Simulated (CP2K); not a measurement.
# 2-fluoropyridine: bond lengths and angles

2-fluoropyridine (C₅H₄FN), its geometry optimised with PBE in CP2K. Hydrogen atoms carry no label.

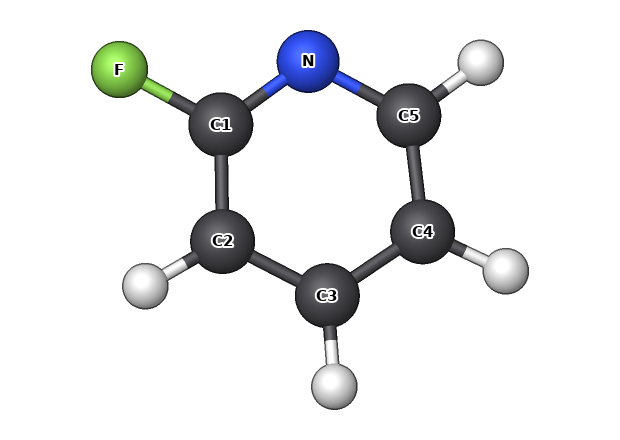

All atoms other than hydrogen lie in one plane, to within 0.01 Å. Among the bonds without hydrogen the shortest is a C–N bond with 1.318 Å, the longest a C–C bond with 1.400 Å.

```
 bond  length (Å)
 F–C1       1.364
C1–C2       1.397
 C1–N       1.318
C2–C3       1.393
C3–C4       1.400
C4–C5       1.394
 C5–N       1.351
```

| angle | degrees |
| --- | --- |
| F–C1–C2 | 117.7 |
| F–C1–N | 115.8 |
| C2–C1–N | 126.4 |
| C1–C2–C3 | 116.5 |
| C2–C3–C4 | 119.2 |
| C3–C4–C5 | 118.4 |
| C4–C5–N | 123.4 |
| C1–N–C5 | 116.1 |

Run time: 2.6 min on 2 threads of Arm Neoverse V2, shared host (CP2K, relaxation, PBE, C5H4FN, 11 atoms, basis TZV2P-MOLOPT).
